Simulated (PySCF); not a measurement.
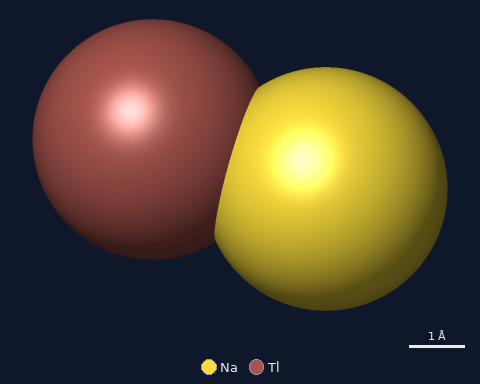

A diatomic species, drawn at its CCSD/def2-SVPD (ROHF) bond length. Charge −1, doublet. Singly occupied orbitals: π↑. Program: PySCF 2.14.0; Na def2-SVPD, Tl def2-SVPD with ECP60; scalar-relativistic core potentials.

Give the equilibrium distance, the harmonic wavenumber and the dissociation energy to ground-configuration atoms with BHandHLYP/def2-SVPD (UKS); CCSD(T)/def2-SVPD (ROHF); CCSD/def2-SVPD (ROHF); HF/def2-SVPD (ROHF); PBE/def2-SVPD (UKS); PBE0/def2-SVPD (UKS); SCS-MP2/def2-SVPD (ROHF); r2SCAN/def2-SVPD (UKS); revPBE/def2-SVPD (UKS).

The species is NaTl⁻.

| level | r_e (Å) | ω_e (cm⁻¹) | D_e (eV) |
| --- | --- | --- | --- |
| BHandHLYP/def2-SVPD (UKS) | 3.291 | 106 | 0.83 |
| CCSD(T)/def2-SVPD (ROHF) | 3.319 | 111 | 0.82 |
| CCSD/def2-SVPD (ROHF) | 3.345 | 106 | 0.73 |
| HF/def2-SVPD (ROHF) | 3.634 | 69 | 0.40 |
| PBE/def2-SVPD (UKS) | 3.270 | 109 | 1.04 |
| PBE0/def2-SVPD (UKS) | 3.295 | 106 | 0.95 |
| SCS-MP2/def2-SVPD (ROHF) | 3.313 | 108 | 0.73 |
| r2SCAN/def2-SVPD (UKS) | 3.277 | 107 | 1.09 |
| revPBE/def2-SVPD (UKS) | 3.350 | 100 | 0.92 |

The determinant isn't a pure spin state (⟨S²⟩ up to 1.22).
